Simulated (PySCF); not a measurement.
# Geometry relaxation of C2H7FO2Si

The run: geometry relaxation of C2H7FO2Si, SMILES CO[Si](C)(O)F. Method and program: PBE0-D3(BJ)/def2-SVP geometry optimisation, gas phase (PySCF 2.14.0).

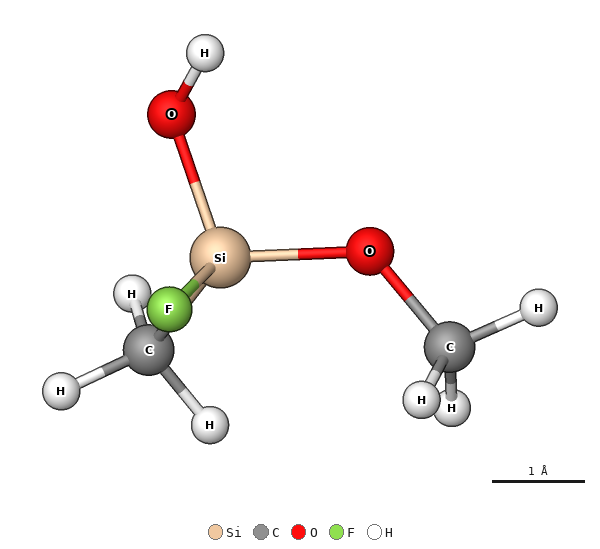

Fig. 1: The structure as given in the input (ball-and-stick view, seen at a tilt). Bond lengths as drawn: C–H 1.07 to 1.11 Å, C–O 1.37 Å, C–Si 1.88 Å, F–Si 1.63 Å, H–O 0.96 Å and O–Si 1.63 to 1.65 Å.

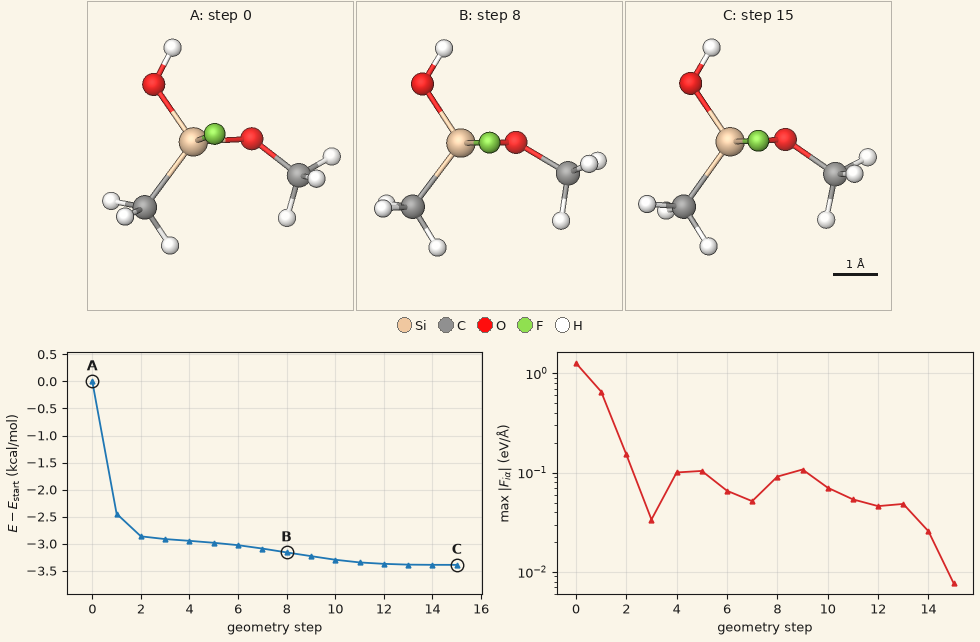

Fig. 2: Frames of the relaxation (ball-and-stick view, seen at a tilt) above the curves, on which the letters mark them (steps are counted from 0).

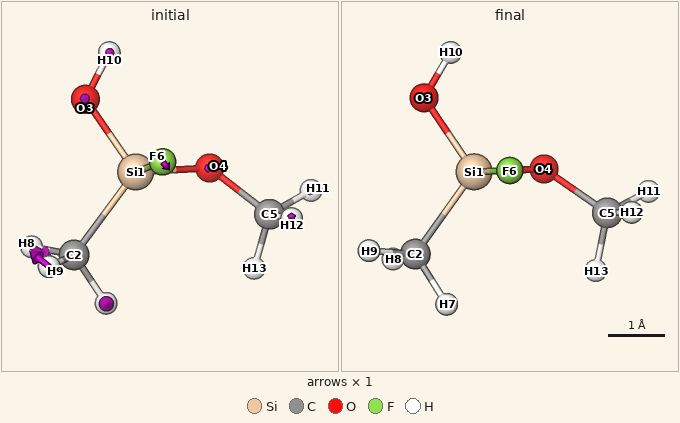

Fig. 3: Before (left) and after (right) the relaxation, at one scale (ball-and-stick view, seen at a tilt). The pink arrows give the displacements, at true length. The energy falls by 3.39 kcal/mol in 15 geometry steps. The largest force component goes from 1.3 to 0.0077 eV/Å. The largest move after the best rigid fit is that of H9, 0.54 Å. Largest moves by element: H 0.54 Å, F 0.21 Å, O 0.18 Å, C 0.07 Å, Si 0.05 Å. Among the contacts that change: Si1–C2 1.880 → 1.843 Å, O4–C5 1.374 → 1.402 Å, C2–H8 1.072 → 1.100 Å, C5–H13 1.078 → 1.105 Å. Among the angles that change: C2–Si1–O4 119.8° → 115.0°, H11–C5–H13 110.9° → 107.8°, O3–Si1–F6 107.3° → 110.3°. (Atoms are counted from 1 in the order of the input.)

The input that produced these results follows, with the program's output.

The input
```
{"job": {"xc": "PBE0", "basis": "def2-SVP", "d3": "d3bj", "grid": 2, "kind": "geom", "shake": 0.01}, "charge": 0, "multiplicity": 1}
Si    -0.538964     0.549207     0.015998
C     -1.526137    -1.018503     0.338551
O     -1.440765     1.508773    -0.982092
O      0.949989     0.447874    -0.645541
C      2.057867    -0.175437    -0.124754
F     -0.359599     1.349095     1.425295
H     -0.847872    -1.862302     0.497608
H     -2.156863    -1.248236    -0.497661
H     -2.143431    -0.910044     1.244721
H     -1.051354     2.314855    -1.314708
H      2.891706     0.087340    -0.750049
H      2.263650     0.183788     0.906843
H      1.911981    -1.243782    -0.106808
```

The first line tells a small driver script what to run in PySCF; the rest is the geometry in Å.

Command:
```bash
OMP_NUM_THREADS=1 python <driver script> task.json out
```

What the program printed
```
step   0  E = -619.55452635  max force = 0.024667
step   1  E = -619.55842155  max force = 0.012750
step   2  E = -619.55908807  max force = 0.002971
step   3  E = -619.55916934  max force = 0.000654
step   4  E = -619.55922057  max force = 0.001952
step   5  E = -619.55927792  max force = 0.002023
step   6  E = -619.55934855  max force = 0.001278
step   7  E = -619.55944795  max force = 0.001004
step   8  E = -619.55956200  max force = 0.001773
step   9  E = -619.55967073  max force = 0.002091
step  10  E = -619.55977768  max force = 0.001371
step  11  E = -619.55985641  max force = 0.001046
step  12  E = -619.55989808  max force = 0.000895
step  13  E = -619.55992159  max force = 0.000941
step  14  E = -619.55992721  max force = 0.000499
step  15  E = -619.55992841  max force = 0.000150
optimisation converged
```

Trajectory as extended XYZ (Å, eV, eV/Å), 16 frames, from step=0 to step=15
```
13
Properties=species:S:1:pos:R:3:forces:R:3 step=0 energy=-16858.93738
Si   -0.5390    0.5492    0.0160   -1.2684   0.5046   0.0464
C    -1.5261   -1.0185    0.3386    1.0588   0.6777   0.6779
O    -1.4408    1.5088   -0.9821   -0.1066  -0.5647   0.1862
O     0.9500    0.4479   -0.6455   -0.8267   0.3066  -0.5741
C     2.0579   -0.1754   -0.1247    0.0395   0.5482   1.0165
F    -0.3596    1.3491    1.4253    0.1233  -0.2231   0.0565
H    -0.8479   -1.8623    0.4976    0.1060  -0.2380   0.0625
H    -2.1569   -1.2482   -0.4977   -0.5779  -0.1448  -0.7841
H    -2.1434   -0.9100    1.2447    0.0397   0.0798  -0.0951
H    -1.0514    2.3149   -1.3147    0.2163   0.2467  -0.0678
H     2.8917    0.0873   -0.7500    0.8924  -0.0384  -0.4186
H     2.2637    0.1838    0.9068    0.1109  -0.1899  -0.1594
H     1.9120   -1.2438   -0.1068    0.1926  -0.9647   0.0531
13
Properties=species:S:1:pos:R:3:forces:R:3 step=1 energy=-16859.04337
Si   -0.6356    0.6076    0.0278    0.4583  -0.6556   0.1080
C    -1.3679   -1.0760    0.2850   -0.2732   0.2079  -0.0725
O    -1.5788    1.5344   -0.9340   -0.0485   0.1280  -0.0163
O     0.8656    0.5108   -0.6545   -0.0082   0.1960  -0.0728
C     1.9913   -0.1101   -0.0976   -0.1059  -0.0165  -0.1662
F    -0.4278    1.2893    1.4889   -0.0556   0.1104  -0.0318
H    -0.5948   -1.8462    0.4209    0.0663   0.0731   0.0128
H    -1.9848   -1.3608   -0.5823    0.0272  -0.0005   0.0560
H    -2.0058   -1.0741    1.1807   -0.0603  -0.0613  -0.0039
H    -1.1898    2.3537   -1.2576   -0.0290  -0.0351   0.0135
H     2.8666    0.1100   -0.7280   -0.0103   0.0061   0.0163
H     2.1999    0.2514    0.9203    0.0273   0.0296   0.1220
H     1.8734   -1.2094   -0.0624    0.0119   0.0180   0.0349
13
Properties=species:S:1:pos:R:3:forces:R:3 step=2 energy=-16859.06151
Si   -0.6194    0.5738    0.0344    0.1152  -0.1528  -0.0063
C    -1.4076   -1.0794    0.2857   -0.0885   0.0717   0.0136
O    -1.5598    1.5153   -0.9200   -0.0836   0.0617  -0.0424
O     0.8747    0.5031   -0.6629   -0.0391   0.0401  -0.0143
C     2.0125   -0.0916   -0.1060    0.0082   0.0065   0.0097
F    -0.4174    1.2773    1.4862    0.0235  -0.0053   0.0184
H    -0.6444   -1.8584    0.4278    0.0176  -0.0150   0.0205
H    -2.0203   -1.3519   -0.5864    0.0347   0.0087  -0.0083
H    -2.0573   -1.0731    1.1740    0.0041   0.0005  -0.0191
H    -1.1674    2.3328   -1.2415   -0.0034  -0.0139   0.0100
H     2.8806    0.1361   -0.7430    0.0004  -0.0001   0.0067
H     2.2216    0.2880    0.9095    0.0064  -0.0024   0.0007
H     1.9158   -1.1917   -0.0508    0.0046   0.0004   0.0107
13
Properties=species:S:1:pos:R:3:forces:R:3 step=3 energy=-16859.06372
Si   -0.6136    0.5592    0.0326    0.0083   0.0316  -0.0188
C    -1.4229   -1.0804    0.2829   -0.0050  -0.0148   0.0053
O    -1.5598    1.5105   -0.9115   -0.0300  -0.0108  -0.0001
O     0.8776    0.4947   -0.6699   -0.0223  -0.0128  -0.0177
C     2.0217   -0.0830   -0.1068    0.0268   0.0129   0.0337
F    -0.4005    1.2576    1.4859    0.0252  -0.0138   0.0214
H    -0.6685   -1.8680    0.4306   -0.0120  -0.0077   0.0159
H    -2.0307   -1.3445   -0.5944    0.0181  -0.0057  -0.0182
H    -2.0779   -1.0667    1.1666   -0.0043   0.0152  -0.0093
H    -1.1667    2.3280   -1.2306    0.0087   0.0064   0.0032
H     2.8864    0.1399   -0.7497   -0.0024  -0.0005  -0.0040
H     2.2323    0.3157    0.9015   -0.0069  -0.0004  -0.0103
H     1.9343   -1.1825   -0.0302   -0.0042   0.0004  -0.0010
13
Properties=species:S:1:pos:R:3:forces:R:3 step=4 energy=-16859.06511
Si   -0.6082    0.5456    0.0308   -0.0564   0.1004  -0.0032
C    -1.4374   -1.0838    0.2772    0.0473  -0.0444  -0.0107
O    -1.5592    1.5069   -0.9014    0.0127  -0.0338   0.0230
O     0.8791    0.4827   -0.6781   -0.0124  -0.0363  -0.0251
C     2.0306   -0.0723   -0.1060    0.0264   0.0138   0.0299
F    -0.3801    1.2333    1.4878    0.0152  -0.0164   0.0066
H    -0.6955   -1.8814    0.4374   -0.0172   0.0023   0.0155
H    -2.0352   -1.3420   -0.6085    0.0053  -0.0110  -0.0129
H    -2.1027   -1.0580    1.1524   -0.0167   0.0174  -0.0056
H    -1.1637    2.3250   -1.2161    0.0077   0.0113  -0.0006
H     2.8901    0.1397   -0.7594   -0.0019  -0.0024  -0.0046
H     2.2427    0.3547    0.8902   -0.0075  -0.0009  -0.0085
H     1.9510   -1.1698    0.0007   -0.0025   0.0000  -0.0038
13
Properties=species:S:1:pos:R:3:forces:R:3 step=5 energy=-16859.06667
Si   -0.6038    0.5300    0.0288   -0.0820   0.1040   0.0196
C    -1.4531   -1.0901    0.2675    0.0682  -0.0452  -0.0214
O    -1.5572    1.5040   -0.8888    0.0435  -0.0274   0.0328
O     0.8791    0.4642   -0.6881    0.0063  -0.0469  -0.0213
C     2.0407   -0.0579   -0.1033    0.0084   0.0123   0.0072
F    -0.3572    1.2013    1.4914    0.0016  -0.0103  -0.0114
H    -0.7281   -1.8973    0.4542   -0.0100   0.0134   0.0161
H    -2.0304   -1.3470   -0.6323   -0.0039  -0.0148  -0.0036
H    -2.1401   -1.0452    1.1249   -0.0262   0.0103  -0.0079
H    -1.1576    2.3235   -1.1954   -0.0007   0.0073  -0.0038
H     2.8926    0.1357   -0.7722   -0.0001  -0.0015  -0.0020
H     2.2550    0.4102    0.8732   -0.0045  -0.0005  -0.0016
H     1.9716   -1.1509    0.0471   -0.0006  -0.0006  -0.0030
13
Properties=species:S:1:pos:R:3:forces:R:3 step=6 energy=-16859.06860
Si   -0.6016    0.5145    0.0275   -0.0657   0.0567   0.0322
C    -1.4673   -1.0987    0.2546    0.0520  -0.0189  -0.0228
O    -1.5535    1.5028   -0.8761    0.0511  -0.0044   0.0315
O     0.8774    0.4410   -0.6970    0.0211  -0.0378  -0.0056
C     2.0503   -0.0415   -0.0988   -0.0196   0.0033  -0.0230
F    -0.3383    1.1677    1.4959   -0.0086  -0.0001  -0.0249
H    -0.7605   -1.9096    0.4871    0.0043   0.0195   0.0170
H    -2.0082   -1.3653   -0.6650   -0.0042  -0.0165   0.0038
H    -2.1907   -1.0304    1.0802   -0.0278  -0.0024  -0.0119
H    -1.1493    2.3243   -1.1720   -0.0102  -0.0011  -0.0068
H     2.8933    0.1290   -0.7849    0.0028   0.0015   0.0032
H     2.2663    0.4736    0.8528    0.0020   0.0010   0.0071
H     1.9936   -1.1270    0.1026    0.0027  -0.0008   0.0003
13
Properties=species:S:1:pos:R:3:forces:R:3 step=7 energy=-16859.07130
Si   -0.6021    0.4984    0.0272   -0.0155  -0.0232   0.0287
C    -1.4805   -1.1103    0.2375    0.0017   0.0246  -0.0158
O    -1.5480    1.5028   -0.8633    0.0360   0.0262   0.0221
O     0.8737    0.4110   -0.7032    0.0302  -0.0093   0.0203
C     2.0598   -0.0219   -0.0913   -0.0491  -0.0141  -0.0516
F    -0.3252    1.1324    1.5016   -0.0137   0.0111  -0.0316
H    -0.7968   -1.9130    0.5509    0.0202   0.0182   0.0177
H    -1.9529   -1.4067   -0.7106    0.0055  -0.0152   0.0078
H    -2.2659   -1.0124    1.0018   -0.0190  -0.0175  -0.0141
H    -1.1394    2.3273   -1.1452   -0.0172  -0.0112  -0.0104
H     2.8925    0.1207   -0.7961    0.0064   0.0064   0.0087
H     2.2767    0.5475    0.8279    0.0093   0.0041   0.0147
H     2.0197   -1.0953    0.1698    0.0053   0.0000   0.0037
13
Properties=species:S:1:pos:R:3:forces:R:3 step=8 energy=-16859.07440
Si   -0.6062    0.4874    0.0279    0.0429  -0.0912   0.0068
C    -1.4873   -1.1212    0.2211   -0.0579   0.0553  -0.0043
O    -1.5436    1.5037   -0.8559    0.0054   0.0449   0.0074
O     0.8693    0.3847   -0.7025    0.0252   0.0291   0.0405
C     2.0657   -0.0054   -0.0820   -0.0595  -0.0303  -0.0582
F    -0.3261    1.1101    1.5062   -0.0116   0.0170  -0.0253
H    -0.8316   -1.8973    0.6413    0.0269   0.0088   0.0163
H    -1.8609   -1.4691   -0.7534    0.0208  -0.0095   0.0074
H    -2.3490   -0.9990    0.8950   -0.0019  -0.0247  -0.0097
H    -1.1336    2.3313   -1.1265   -0.0151  -0.0169  -0.0129
H     2.8908    0.1176   -0.7994    0.0080   0.0101   0.0112
H     2.2816    0.6049    0.8106    0.0112   0.0065   0.0162
H     2.0424   -1.0671    0.2248    0.0056   0.0009   0.0046
13
Properties=species:S:1:pos:R:3:forces:R:3 step=9 energy=-16859.07736
Si   -0.6131    0.4874    0.0276    0.0746  -0.1075  -0.0221
C    -1.4832   -1.1270    0.2124   -0.0862   0.0528   0.0096
O    -1.5441    1.5042   -0.8611   -0.0230   0.0364  -0.0083
O     0.8662    0.3767   -0.6945    0.0055   0.0592   0.0367
C     2.0650    0.0006   -0.0725   -0.0388  -0.0331  -0.0353
F    -0.3442    1.1143    1.5053   -0.0041   0.0137  -0.0069
H    -0.8521   -1.8625    0.7318    0.0191  -0.0029   0.0117
H    -1.7547   -1.5323   -0.7737    0.0305  -0.0017   0.0036
H    -2.4091   -0.9986    0.7939    0.0123  -0.0166  -0.0005
H    -1.1372    2.3336   -1.1297   -0.0037  -0.0152  -0.0116
H     2.8898    0.1281   -0.7896    0.0059   0.0091   0.0095
H     2.2766    0.6161    0.8180    0.0046   0.0056   0.0110
H     2.0518   -1.0599    0.2391    0.0031   0.0003   0.0026
13
Properties=species:S:1:pos:R:3:forces:R:3 step=10 energy=-16859.08027
Si   -0.6210    0.4988    0.0241    0.0649  -0.0705  -0.0383
C    -1.4679   -1.1264    0.2147   -0.0619   0.0252   0.0247
O    -1.5505    1.5011   -0.8819   -0.0390   0.0060  -0.0190
O     0.8658    0.3930   -0.6823   -0.0186   0.0705   0.0038
C     2.0573   -0.0048   -0.0636    0.0020  -0.0268   0.0090
F    -0.3766    1.1456    1.4965    0.0053   0.0015   0.0148
H    -0.8493   -1.8167    0.8074    0.0015  -0.0111   0.0046
H    -1.6547   -1.5822   -0.7688    0.0249   0.0023  -0.0028
H    -2.4354   -1.0099    0.7261    0.0141   0.0032   0.0049
H    -1.1502    2.3302   -1.1600    0.0109  -0.0076  -0.0073
H     2.8915    0.1572   -0.7629    0.0005   0.0049   0.0046
H     2.2574    0.5724    0.8555   -0.0047   0.0023   0.0019
H     2.0451   -1.0778    0.2022    0.0001   0.0001  -0.0010
13
Properties=species:S:1:pos:R:3:forces:R:3 step=11 energy=-16859.08242
Si   -0.6258    0.5117    0.0180    0.0213  -0.0105  -0.0247
C    -1.4502   -1.1225    0.2246   -0.0007  -0.0083   0.0266
O    -1.5584    1.4917   -0.9095   -0.0357  -0.0171  -0.0149
O     0.8689    0.4227   -0.6719   -0.0244   0.0538  -0.0346
C     2.0479   -0.0128   -0.0569    0.0299  -0.0202   0.0437
F    -0.4074    1.1811    1.4841    0.0098  -0.0085   0.0246
H    -0.8341   -1.7801    0.8568   -0.0140  -0.0109  -0.0011
H    -1.5877   -1.6101   -0.7515    0.0050  -0.0008  -0.0061
H    -2.4363   -1.0188    0.7009    0.0040   0.0194   0.0011
H    -1.1637    2.3182   -1.2020    0.0176  -0.0006  -0.0051
H     2.8968    0.1961   -0.7254   -0.0038   0.0019  -0.0003
H     2.2284    0.5041    0.9019   -0.0071  -0.0001  -0.0051
H     2.0331   -1.1008    0.1382   -0.0019   0.0018  -0.0041
13
Properties=species:S:1:pos:R:3:forces:R:3 step=12 energy=-16859.08355
Si   -0.6259    0.5159    0.0127   -0.0157   0.0253   0.0006
C    -1.4410   -1.1214    0.2307    0.0397  -0.0284   0.0153
O    -1.5633    1.4801   -0.9274   -0.0187  -0.0176  -0.0006
O     0.8730    0.4433   -0.6681   -0.0097   0.0259  -0.0460
C     2.0438   -0.0130   -0.0517    0.0291  -0.0123   0.0438
F    -0.4214    1.1950    1.4768    0.0049  -0.0088   0.0141
H    -0.8342   -1.7630    0.8881   -0.0173  -0.0053  -0.0028
H    -1.5508   -1.6273   -0.7396   -0.0109  -0.0027  -0.0033
H    -2.4376   -1.0167    0.6837   -0.0051   0.0208  -0.0034
H    -1.1699    2.3037   -1.2301    0.0143   0.0007  -0.0062
H     2.9030    0.2271   -0.6961   -0.0034   0.0006  -0.0016
H     2.2056    0.4648    0.9305   -0.0049  -0.0006  -0.0057
H     2.0302   -1.1082    0.0975   -0.0023   0.0022  -0.0041
13
Properties=species:S:1:pos:R:3:forces:R:3 step=13 energy=-16859.08419
Si   -0.6240    0.5156    0.0084   -0.0304   0.0295   0.0189
C    -1.4360   -1.1227    0.2334    0.0484  -0.0274  -0.0005
O    -1.5665    1.4691   -0.9381    0.0012  -0.0060   0.0128
O     0.8774    0.4570   -0.6687    0.0069  -0.0008  -0.0330
C     2.0428   -0.0086   -0.0466    0.0116  -0.0016   0.0219
F    -0.4258    1.1971    1.4728   -0.0036  -0.0054  -0.0036
H    -0.8439   -1.7572    0.9107   -0.0112   0.0019  -0.0008
H    -1.5294   -1.6414   -0.7320   -0.0162  -0.0009   0.0006
H    -2.4405   -1.0082    0.6663   -0.0088   0.0117  -0.0042
H    -1.1717    2.2889   -1.2496    0.0061  -0.0017  -0.0076
H     2.9091    0.2518   -0.6732   -0.0011   0.0001  -0.0009
H     2.1879    0.4462    0.9488   -0.0019   0.0000  -0.0018
H     2.0322   -1.1071    0.0748   -0.0010   0.0007  -0.0017
13
Properties=species:S:1:pos:R:3:forces:R:3 step=14 energy=-16859.08434
Si   -0.6225    0.5137    0.0068   -0.0177   0.0123   0.0149
C    -1.4346   -1.1248    0.2328    0.0257  -0.0122  -0.0065
O    -1.5672    1.4648   -0.9400    0.0063   0.0039   0.0130
O     0.8793    0.4600   -0.6710    0.0089  -0.0084  -0.0134
C     2.0432   -0.0046   -0.0435   -0.0008   0.0037   0.0041
F    -0.4250    1.1938    1.4721   -0.0059  -0.0019  -0.0079
H    -0.8520   -1.7587    0.9183   -0.0035   0.0035   0.0013
H    -1.5250   -1.6475   -0.7307   -0.0095   0.0011   0.0015
H    -2.4423   -1.0020    0.6565   -0.0051   0.0021  -0.0014
H    -1.1701    2.2816   -1.2568    0.0011  -0.0041  -0.0074
H     2.9118    0.2606   -0.6648    0.0003   0.0000   0.0005
H     2.1810    0.4472    0.9541   -0.0001   0.0002   0.0010
H     2.0347   -1.1036    0.0733    0.0003  -0.0002   0.0004
13
Properties=species:S:1:pos:R:3:forces:R:3 step=15 energy=-16859.08437
Si   -0.6221    0.5125    0.0063   -0.0021  -0.0008   0.0037
C    -1.4342   -1.1262    0.2318    0.0023   0.0005  -0.0054
O    -1.5669    1.4639   -0.9398    0.0030   0.0073   0.0077
O     0.8799    0.4593   -0.6725    0.0041  -0.0071  -0.0001
C     2.0433   -0.0023   -0.0415   -0.0045   0.0046  -0.0031
F    -0.4246    1.1917    1.4717   -0.0039  -0.0001  -0.0039
H    -0.8554   -1.7604    0.9200    0.0014   0.0018   0.0017
H    -1.5253   -1.6499   -0.7312   -0.0015   0.0011   0.0007
H    -2.4430   -0.9997    0.6525   -0.0007  -0.0026   0.0011
H    -1.1675    2.2779   -1.2611   -0.0001  -0.0047  -0.0062
H     2.9128    0.2632   -0.6615    0.0008   0.0002   0.0010
H     2.1783    0.4516    0.9555    0.0004   0.0002   0.0017
H     2.0362   -1.1011    0.0771    0.0007  -0.0005   0.0012
```

Key numbers

```json
{"quantity": "outcome", "value": "converged"}
{"quantity": "total energy", "value": "−619.559928 hartree"}
{"quantity": "dipole moment", "value": "1.36 D"}
{"quantity": "point group", "value": "C1"}
{"quantity": "hardware", "value": "1 CPU thread, shared host"}
{"quantity": "wall time", "value": "2.2 min"}
{"quantity": "peak memory", "value": "0.64 GiB"}
```

Hardware used: one thread of Arm Neoverse V1. The machine was shared with other jobs.
